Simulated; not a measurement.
# CuMo: structure types compared, part 3 of 3

Aim: relax 2 candidate structures of CuMo by the same steps and rank them by energy.

DFT PBE, scalar-relativistic, plane waves, PAW. Earlier steps stand in the parts before.

### Step 9. Full relaxation (candidate B)

Contents of input.yaml:

```yaml
crystal:
  lattice:
    - [4.1496558482, 0.0, 0.0]
    - [-2.0748279241, 3.5937073815, 0.0]
    - [0.0, 0.0, 4.9631615818]
  atoms:
    - { symbol: Cu, position: [0.3333333333, 0.6666666667, 0.75] }
    - { symbol: Cu, position: [0.6666666667, 0.3333333333, 0.25] }
    - { symbol: Mo, position: [0.3333333333, 0.6666666667, 0.25] }
    - { symbol: Mo, position: [0.6666666667, 0.3333333333, 0.75] }
basis:
  ecutwfc: 420
kpoints:
  mp_grid: { grid: [12, 12, 10] }
hamiltonian:
  xc: pbe
scf:
  occupations: { method: gaussian, width: 0.1 }
output:
  forces: true
  stress: true
  eigenvalues: true
relax:
  adjacent_minimum: "off"
  f_tol: 0.01
  max_steps: 80
  cell: { stress_tol: 0.05 }
```

On the command line:

```sh
$ dft run input.yaml --threads 1 --pin off --max-ram 2560MiB --backend cpu --events-out ev --progress --plain --runs-dir out
```

Output, shortened:

```text
Warning: RAYON_NUM_THREADS=1 ignored (pool sized by the plan → 1); use --threads N
[...]
Pseudopotentials: kind: paw
Pseudopotential: Cu, paw, valence charge 19, recommended cutoff 420 eV (normal), Cu.paw
Pseudopotential: Mo, paw, valence charge 14, recommended cutoff 420 eV (normal), Mo.paw
Functional definition: PBE
[...]
Crystal: 4 atoms, lattice volume = 74.014 Å³
[...]
  cell:  # Å, volume = 74.0720 Å³
    - [4.1560453309291985, 1.9034793231882365e-34, 0.0]
    - [-2.0780226654645992, 3.5992408358643897, 0.0]
    - [0.0, 0.0, 4.951794646949671]
  atoms:
    - { symbol: Cu, position: [0.33333333333333337, 0.6666666666666667, 0.75] }
    - { symbol: Cu, position: [0.6666666666666667, 0.33333333333333337, 0.25] }
    - { symbol: Mo, position: [0.33333333333333337, 0.6666666666666667, 0.25] }
    - { symbol: Mo, position: [0.6666666666666667, 0.33333333333333337, 0.75] }
```

Wall time 81 s (1 thread of Arm Neoverse V1, shared host); peak memory 0.53 GiB.

Step by step:

```csv
step,energy from step 1 (eV/cell),largest force component (eV/Å),pressure (GPa),volume (Å³)
1,0.0000,0.0000,-0.02,74.01
2,-0.0004,0.0000,0.04,74.00
3,-0.0005,0.0000,-0.04,74.07
4,-0.0005,0.0000,-0.04,74.07
```

Step 1 is the start. Step 4 repeats the geometry before it on a plane-wave basis chosen anew for that cell, so its energy need not be comparable with the rows above.

|  | before | after | change |
| --- | --- | --- | --- |
| a (Å) | 4.150 | 4.156 | +0.2 % |
| b (Å) | 4.150 | 4.156 | +0.2 % |
| c (Å) | 4.963 | 4.952 | -0.2 % |
| volume (Å³/atom) | 18.50 | 18.52 | +0.1 % |
| shortest distance (Å) | 2.396 | 2.399 | +0.2 % |
| space group (0.01 Å) | P6_3/mmc | P6_3/mmc | same |

The run keeps the 24 symmetry operations of the start, so it could not have lowered the symmetry.

### Step 10. Changing settings: dispersion d4, preconditioner kerker_dos

Contents of input.yaml:

```yaml
crystal:
  lattice:
    - [4.1560453309, 0.0, 0.0]
    - [-2.0780226655, 3.5992408359, 0.0]
    - [0.0, 0.0, 4.9517946469]
  atoms:
    - { symbol: Cu, position: [0.3333333333, 0.6666666667, 0.75] }
    - { symbol: Cu, position: [0.6666666667, 0.3333333333, 0.25] }
    - { symbol: Mo, position: [0.3333333333, 0.6666666667, 0.25] }
    - { symbol: Mo, position: [0.6666666667, 0.3333333333, 0.75] }
basis:
  ecutwfc: 420
kpoints:
  mp_grid: { grid: [12, 12, 10] }
hamiltonian:
  xc: pbe
  dispersion: d4
scf:
  occupations: { method: gaussian, width: 0.1 }
  mixing: { preconditioner: kerker_dos }
output:
  forces: true
  eigenvalues: true
  stress: true
```

On the command line:

```sh
$ dft run input.yaml --threads 1 --pin off --max-ram 2560MiB --backend cpu --events-out ev --progress --plain --runs-dir out
```

Output, shortened:

```text
Warning: RAYON_NUM_THREADS=1 ignored (pool sized by the plan → 1); use --threads N
[...]
[... 4 set-up lines as earlier in the session ...]
[...]
Crystal: 4 atoms, lattice volume = 74.072 Å³
[...]
--- Forces (eV/Å), atoms counted from 1 ---
  atom   1  Cu     0.00000000    -0.00000000     0.00000000
  atom   2  Cu    -0.00000000     0.00000000    -0.00000000
  atom   3  Mo    -0.00000000     0.00000000    -0.00000000
  atom   4  Mo     0.00000000    -0.00000000     0.00000000
[...]
--- Stress (GPa, compression-positive) ---
       -3.914136       0.000000      -0.000000
        0.000000      -3.914136      -0.000000
       -0.000000      -0.000000      -3.656175
  P = ⅓ Tr σ = -3.8281 GPa (-38.281 kbar)
--- Band table (eV; the first three rows and the last of 114) ---
[...]
```

Wall time 22 s (1 thread of Arm Neoverse V1, shared host); peak memory 0.5 GiB.

```tsv
run	ending	energy change	pressure (GPa)	gap (eV)	force (eV/Å)	cycles	time
step 9	converged	0	0.0	0.00	0.00	-	81 s
variant	converged	-445.4 meV/atom (offset of the dispersion model)	-3.8	0.00	0.00	10	22 s
```

Changing the dispersion term and mixing moves the energy by -445.4 meV/atom, and the pressure goes from 0.0 to -3.8 GPa. The dispersion term adds attraction between atoms and pulls the pressure down.

### Step 11. What came out

The summary covers parts 1 to 3. Changes of volume or cell count from the first structure of part 1.

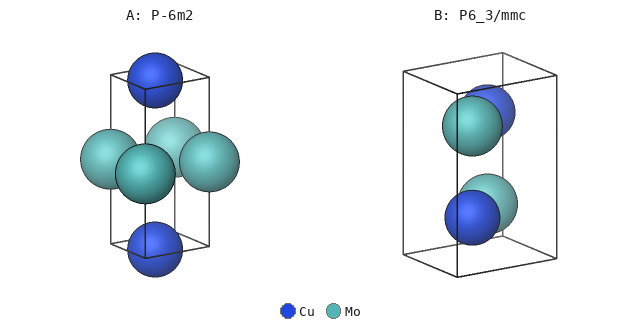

The relaxed structures, one cell each, at one scale.

Formation energies count from the elements, computed with the same settings in runs not shown here.

```
candidate                            start  space group at the end  atoms  volume (Å³/atom)  energy above the lowest (meV/atom)  gap on the mesh (eV)  formation energy (eV/atom)
        A       LiPd type (P-6m2, No. 187)                   P-6m2      2             14.18                                 0.0                  0.00                      +0.341
        B  wurtzite type (P6_3mc, No. 186)                P6_3/mmc      4             18.52                              1259.0                  0.00                      +1.600
```

A (P-6m2) is lowest, 1259 meV/atom under B. The ranking holds among these candidates alone. Candidate B ended in another space group than at the start: P6_3mc to P6_3/mmc. The lowest formation energy here, +0.34 eV/atom, is positive, so the elements lie lower than the structures tried; another structure of the compound can lie lower.
